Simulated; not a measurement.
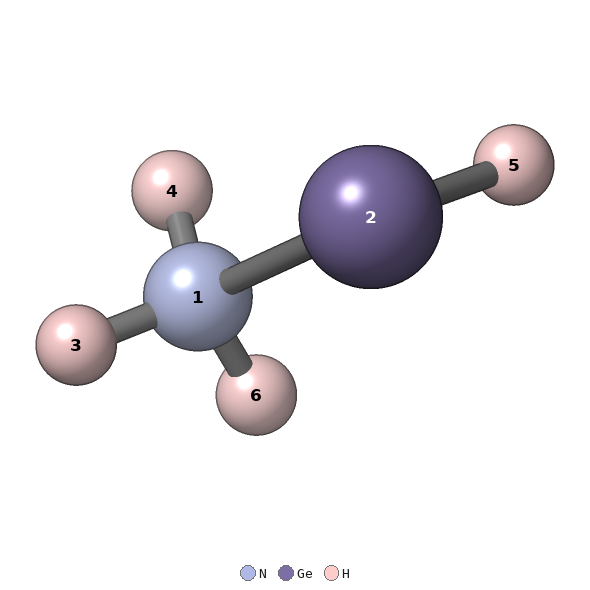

Numbered structure. Charge +1, singlet. The computed structure is the end point of a PBE0-D4/def2-TZVP optimisation. No frequency run is at hand to confirm it as a minimum.

Give these bond angles: Ge2–N1–H3, Ge2–N1–H4, H3–N1–H4, H4–N1–H6, N1–Ge2–H5.

```tsv
angle	degrees
Ge2–N1–H3	112.9
Ge2–N1–H4	111.3
H3–N1–H4	107.6
H4–N1–H6	105.8
N1–Ge2–H5	86.5
```

The PBE0-D4/def2-TZVP run behind this (6 atoms in its input) took 10 s on 2 threads of Arm Neoverse V1. The host was shared, and the program was a development build.
